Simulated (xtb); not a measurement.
**C2H3BBrF (SMILES B/C(Br)=C\F) at GFN2-xTB**

Aim: a geometry optimisation of C2H3BBrF. 

The calculation is run with xtb 6.7.1.

### 1 The structure to begin with

C2H3BBrF: 8 atoms, total charge 0, spin state singlet. As SMILES, `B/C(Br)=C\F`. All atoms were displaced at random from a relaxed shape. The run starts from this shape.

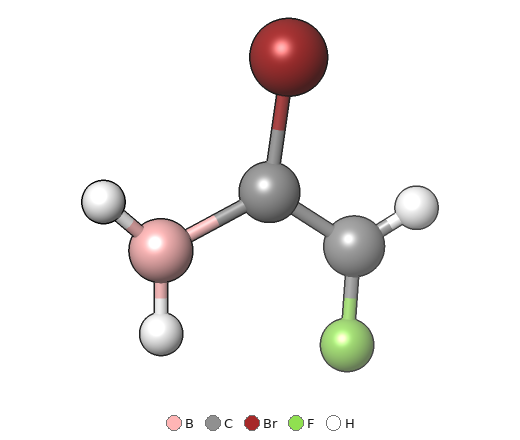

Viewed from a chosen angle; boron pink, carbon grey, bromine red, fluorine green, hydrogen white.

### 2 A geometry optimisation at GFN2-xTB

Contents of xtb.inp:

```
$opt
   hessian=lindh
$end
```

Contents of input.xyz:

```xyz
8

B     -0.53620000     1.32293000     0.16923000
C      0.46202000    -0.03868000     0.14450000
Br     2.16776000    -0.03322000     0.88596000
C     -0.01076000    -1.29108000    -0.36678000
F     -1.26546000    -1.38238000    -0.82062000
H     -1.57909000     1.16012000    -0.24114000
H     -0.08270000     2.19977000     0.64342000
H      0.60283000    -2.05699000    -0.25992000
```

Command:

```bash
xtb input.xyz -I xtb.inp --opt normal -u 0 > out.txt
```

Standard output:

```text
* xtb version 6.7.1
   ID    Z sym.   atoms
    1    5 B      1
    2    6 C      2, 4
    3   35 Br     3
    4    9 F      5
    5    1 H      6-8

           -------------------------------------------------
          |                Calculation Setup                |
           -------------------------------------------------

          program call               : xtb input.xyz -I xtb.inp --opt normal -u 0
          coordinate file            : input.xyz
          omp threads                :                     1

           -------------------------------------------------
          |                 G F N 2 - x T B                 |
           -------------------------------------------------

      * Hamiltonian:
        H0-scaling (s, p, d)           1.850000    2.230000    2.230000
        zeta-weighting                 0.500000
      * Dispersion:
        s8                             2.700000
        a1                             0.520000
        a2                             5.000000
        s9                             5.000000
      * Repulsion:
        kExp                           1.500000    1.000000
        rExp                           1.000000
      * Coulomb:
        alpha                          2.000000
        third order                    shell-resolved
        anisotropic                    true
        a3                             3.000000
        a5                             4.000000
        cn-shift                       1.200000
        cn-exp                         4.000000
        max-rad                        5.000000

          ...................................................
          :                      SETUP                      :
          :.................................................:
          :  # basis functions                  29          :
          :  # atomic orbitals                  28          :
          :  # shells                           14          :
          :  # electrons                        28          :
          :  max. iterations                   250          :
          :  Hamiltonian                  GFN2-xTB          :
          :  restarted?                      false          :
          :  GBSA solvation                  false          :
          :  PC potential                    false          :
          :  electronic temp.          300.0000000     K    :
          :  accuracy                    1.0000000          :
          :  -> integral cutoff          0.2500000E+02      :
          :  -> integral neglect         0.1000000E-07      :
          :  -> SCF convergence          0.1000000E-05 Eh   :
          :  -> wf. convergence          0.1000000E-03 e    :
          :  Broyden damping             0.4000000          :
          :  net charge                          0          :
          :  unpaired electrons                  0          :
          ...................................................

 iter      E             dE          RMSdq      gap      omega  full diag
   1    -15.8114603 -0.158115E+02  0.102E+01    3.17       0.0  T
   2    -15.8769698 -0.655095E-01  0.683E+00    1.78       1.0  T
   3    -15.8026733  0.742965E-01  0.448E+00    2.69       1.0  T
[... 10 lines of this table left out ...]
  14    -15.9100180 -0.516199E-09  0.537E-04    2.43      65.8  T

   *** convergence criteria satisfied after 14 iterations ***

         #    Occupation            Energy/Eh            Energy/eV
      -------------------------------------------------------------
         1        2.0000           -0.8488452             -23.0983
       ...           ...                  ...                  ...
         8        2.0000           -0.5207997             -14.1717
         9        2.0000           -0.4971508             -13.5282
        10        2.0000           -0.4673545             -12.7174
[... 8 lines of this table left out ...]
        19                          0.0259588               0.7064
       ...                                ...                  ...
        28                          0.5768653              15.6973
      -------------------------------------------------------------
                  HL-Gap            0.0892122 Eh            2.4276 eV
             Fermi-level           -0.3649212 Eh           -9.9300 eV

 SCC (total)                   0 d,  0 h,  0 min,  0.011 sec
 SCC setup                      ...        0 min,  0.000 sec (  1.145%)
 Dispersion                     ...        0 min,  0.000 sec (  0.878%)
 classical contributions        ...        0 min,  0.000 sec (  0.208%)
 integral evaluation            ...        0 min,  0.002 sec ( 23.058%)
 iterations                     ...        0 min,  0.006 sec ( 54.755%)
 molecular gradient             ...        0 min,  0.002 sec ( 18.775%)
 printout                       ...        0 min,  0.000 sec (  0.950%)

[... 3 lines left out ...]
         :: total energy             -15.785550375167 Eh    ::
[... 39 lines left out ...]
          :   energy convergence         0.5000000E-05 Eh   :
          :   grad. convergence          0.1000000E-02 Eh/α :
[... 26 lines left out ...]
 * total energy  :   -15.7855504 Eh     change       -0.2445429E-08 Eh
[... 16 lines left out ...]
 * total energy  :   -15.8095042 Eh     change       -0.2395386E-01 Eh
[... 16 lines left out ...]
 * total energy  :   -15.8145706 Eh     change       -0.5066404E-02 Eh
[... 16 lines left out ...]
 * total energy  :   -15.8141304 Eh     change        0.4401971E-03 Eh
[... 16 lines left out ...]
 * total energy  :   -15.8152644 Eh     change       -0.1134006E-02 Eh
[... 16 lines left out ...]
 * total energy  :   -15.8154686 Eh     change       -0.2041420E-03 Eh
[... 16 lines left out ...]
 * total energy  :   -15.8155018 Eh     change       -0.3320265E-04 Eh
[... 16 lines left out ...]
 * total energy  :   -15.8155152 Eh     change       -0.1345568E-04 Eh
[... 16 lines left out ...]
 * total energy  :   -15.8155191 Eh     change       -0.3838467E-05 Eh
[... 4 lines left out ...]
   *** GEOMETRY OPTIMIZATION CONVERGED AFTER 9 ITERATIONS ***
[... 2 lines left out ...]
 total energy gain   :        -0.0299687 Eh      -18.8057 kcal/mol
[... 15 lines left out ...]
 final structure:
[... 32 lines left out ...]
          |                Final Singlepoint                |
[... 18 lines left out ...]
          :  -> SCF convergence          0.1000000E-05 Eh   :
          :  -> wf. convergence          0.1000000E-03 e    :
[... 10 lines left out ...]
   *** convergence criteria satisfied after 3 iterations ***
[... 16 lines left out ...]
 SCC (total)                   0 d,  0 h,  0 min,  0.004 sec
 SCC setup                      ...        0 min,  0.000 sec (  1.917%)
 Dispersion                     ...        0 min,  0.000 sec (  0.705%)
 classical contributions        ...        0 min,  0.000 sec (  0.276%)
 integral evaluation            ...        0 min,  0.001 sec ( 20.508%)
 iterations                     ...        0 min,  0.001 sec ( 21.804%)
 molecular gradient             ...        0 min,  0.002 sec ( 49.292%)
 printout                       ...        0 min,  0.000 sec (  4.603%)

         :::::::::::::::::::::::::::::::::::::::::::::::::::::
         ::                     SUMMARY                     ::
         :::::::::::::::::::::::::::::::::::::::::::::::::::::
         :: total energy             -15.815519087212 Eh    ::
         :: gradient norm              0.000550914472 Eh/a0 ::
         :: HOMO-LUMO gap              2.559904164714 eV    ::
         ::.................................................::
         :: SCC energy               -15.937333055713 Eh    ::
         :: -> isotropic ES            0.029577251237 Eh    ::
         :: -> anisotropic ES          0.001876500769 Eh    ::
         :: -> anisotropic XC         -0.004922932592 Eh    ::
         :: -> dispersion             -0.004677843762 Eh    ::
         :: repulsion energy           0.121813968501 Eh    ::
         :: add. restraining           0.000000000000 Eh    ::
         :: total charge              -0.000000000000 e     ::
         :::::::::::::::::::::::::::::::::::::::::::::::::::::

           -------------------------------------------------
          |                Property Printout                |
           -------------------------------------------------

    * Orbital Energies and Occupations

         #    Occupation            Energy/Eh            Energy/eV
      -------------------------------------------------------------
         1        2.0000           -0.8562773             -23.3005
         2        2.0000           -0.8484997             -23.0889
         3        2.0000           -0.6736375             -18.3306
[... 21 lines of this table left out ...]
        25                          0.3221224               8.7654
       ...                                ...                  ...
        28                          0.5692914              15.4912
      -------------------------------------------------------------
                  HL-Gap            0.0940747 Eh            2.5599 eV
             Fermi-level           -0.3709610 Eh          -10.0944 eV

     #   Z          covCN         q      C6AA      α(0)
     1   5 B        2.810     0.248    17.599     7.009
     2   6 C        2.802    -0.015    28.375     8.727
     3  35 Br       1.101    -0.145   189.059    22.170
[... 4 lines of this table left out ...]
     8   1 H        0.925     0.076     2.017     2.221

 Mol. C6AA /au·bohr⁶  :       1373.259077
 Mol. C8AA /au·bohr⁸  :      50151.564634
 Mol. α(0) /au        :         58.792280

Wiberg/Mayer (AO) data.
largest (>0.10) Wiberg bond orders for each atom

 ---------------------------------------------------------------------------
     #   Z sym  total        # sym  WBO       # sym  WBO       # sym  WBO
 ---------------------------------------------------------------------------
     1   5 B    3.160 --     2 C    1.058     7 H    0.987     6 H    0.979
     2   6 C    3.894 --     4 C    1.757     1 B    1.058     3 Br   0.984
     3  35 Br   1.106 --     2 C    0.984
[... 4 lines of this table left out ...]
     8   1 H    0.994 --     4 C    0.954
 ---------------------------------------------------------------------------

Topologies differ in total number of bonds
Writing topology from bond orders to xtbtopo.mol

molecular dipole:
                 x           y           z       tot (Debye)
 q only:       -0.141       0.039      -0.043
   full:       -0.581      -0.176      -0.273       1.693
molecular quadrupole (traceless):
                xx          xy          yy          xz          yz          zz
 q only:       -3.500      -2.306       2.857      -2.746      -0.628       0.643
  q+dip:       -9.175      -2.624       7.449      -5.933      -0.111       1.726
   full:       -8.601      -2.362       5.372      -6.408      -1.132       3.228

           -------------------------------------------------
          |                Geometry Summary                 |
           -------------------------------------------------

      molecular mass/u    :      136.7582530
   center of mass at/Å    :        1.0712207      -0.2009342       0.3950468
  moments of inertia/u·Å² :        0.6561936E+02   0.3148004E+03   0.3804197E+03
rotational constants/cm⁻¹ :        0.2569003E+00   0.5355022E-01   0.4431324E-01

 * 7 selected distances

     #   Z          #   Z                                           value/Å
     1   5 B        2   6 C                                       1.5420659
     2   6 C        3  35 Br                                      1.9170198 (max)
     2   6 C        4   6 C                                       1.3381329
     4   6 C        5   9 F                                       1.3291547
     1   5 B        6   1 H                                       1.1655591
     1   5 B        7   1 H                                       1.1654172
     4   6 C        8   1 H                                       1.0836712 (min)

 * 6 distinct bonds (by element types)

   Z      Z             #   av. dist./Å        max./Å        min./Å
   1 H    5 B           2     1.1654881     1.1655591     1.1654172
   1 H    6 C           1     1.0836712     1.0836712     1.0836712
   5 B    6 C           1     1.5420659     1.5420659     1.5420659
   6 C    6 C           1     1.3381329     1.3381329     1.3381329
   6 C    9 F           1     1.3291547     1.3291547     1.3291547
   6 C   35 Br          1     1.9170198     1.9170198     1.9170198

optimized geometry written to: xtbopt.xyz

           -------------------------------------------------
          | TOTAL ENERGY              -15.815519087212 Eh   |
          | GRADIENT NORM               0.000550914472 Eh/α |
          | HOMO-LUMO GAP               2.559904164714 eV   |
           -------------------------------------------------

------------------------------------------------------------------------
------------------------------------------------------------------------
 total:
 * wall-time:     0 d,  0 h,  0 min,  0.100 sec
 *  cpu-time:     0 d,  0 h,  0 min,  0.096 sec
 * ratio c/w:     0.964 speedup
 SCF:
 * wall-time:     0 d,  0 h,  0 min,  0.011 sec
 *  cpu-time:     0 d,  0 h,  0 min,  0.009 sec
 * ratio c/w:     0.827 speedup
 ANC optimizer:
 * wall-time:     0 d,  0 h,  0 min,  0.071 sec
 *  cpu-time:     0 d,  0 h,  0 min,  0.070 sec
 * ratio c/w:     0.996 speedup
```

Standard error:

```text
normal termination of xtb
```

It also wrote xtbopt.xyz:

```text
8
 energy: -15.815519087212 gnorm: 0.000550914472 xtb: 6.7.1
B           -0.49409399180164        1.25157287554806        0.18971142887661
C            0.36407831395955       -0.02945397275228        0.16786139027768
Br           2.14838239482243       -0.00243932889304        0.86821378278677
C           -0.00861969352511       -1.22375079851682       -0.30684971771025
F           -1.21305993325185       -1.42558836820453       -0.83148017843209
H           -1.57342794061824        1.19702671934291       -0.24685551220991
H           -0.05904126170271        2.23730088748824        0.63385816352355
H            0.59418211211757       -2.12419801401253       -0.31980935711236
```

Wall time 0.15 s (1 thread of Intel Xeon at 2.50GHz (Skylake/Cascade Lake), shared host).

Step by step:

| step | energy from the first frame kept (eV) |
| --- | --- |
| 0 | 0.0000 |
| 1 | -0.6518 |
| 2 | -0.7897 |
| 3 | -0.7777 |
| 4 | -0.8086 |
| 5 | -0.8141 |
| 6 | -0.8150 |
| 7 | -0.8154 |
| 8 | -0.8155 |

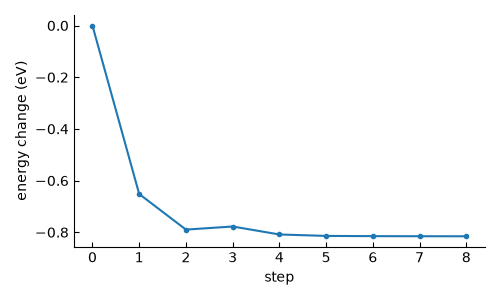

Energy along the run.

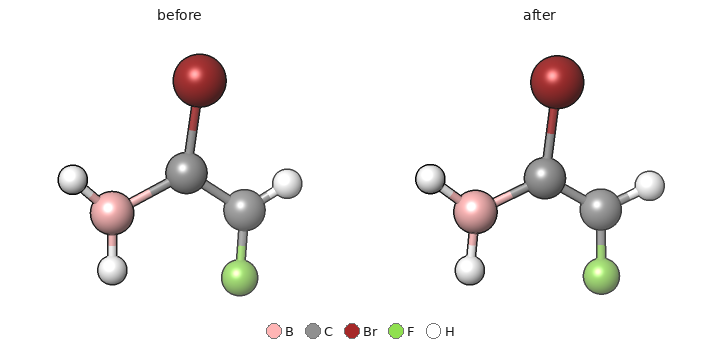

Before and after, at one scale.

After the run. Bond lengths: B1–C2 1.542 Å, C2–Br3 1.917 Å, C2–C4 1.338 Å, C4–F5 1.329 Å, B1–H6 1.166 Å, B1–H7 1.165 Å, C4–H8 1.084 Å. Angles: B1–C2–Br3 120.1°, B1–C2–C4 126.3°, Br3–C2–C4 113.7°, C2–C4–F5 121.9°, C2–B1–H6 118.1°, C2–B1–H7 120.0°, C2–C4–H8 126.2°, F5–C4–H8 111.9°, H6–B1–H7 121.9°.

### 3 Summary of results

Level: GFN2-xTB.

```
                      quantity          value
       total energy at the end   -15.81552 Eh
                 dipole moment         1.69 D
                   HOMO energy      -11.37 eV
                   LUMO energy       -8.81 eV
                 HOMO–LUMO gap        2.56 eV
             dispersion energy  -12.28 kJ/mol
mean polarisability (D4 model)     58.8 bohr³
```

In words: At the final geometry: Bond lengths: B1–C2 1.542 Å, C2–Br3 1.917 Å, C2–C4 1.338 Å, C4–F5 1.329 Å, B1–H6 1.166 Å, B1–H7 1.165 Å, C4–H8 1.084 Å. Angles: B1–C2–Br3 120.1°, B1–C2–C4 126.3°, Br3–C2–C4 113.7°, C2–C4–F5 121.9°, C2–B1–H6 118.1°, C2–B1–H7 120.0°, C2–C4–H8 126.2°, F5–C4–H8 111.9°, H6–B1–H7 121.9°. The optimisation took 9 steps and changed the energy by -0.815 eV.
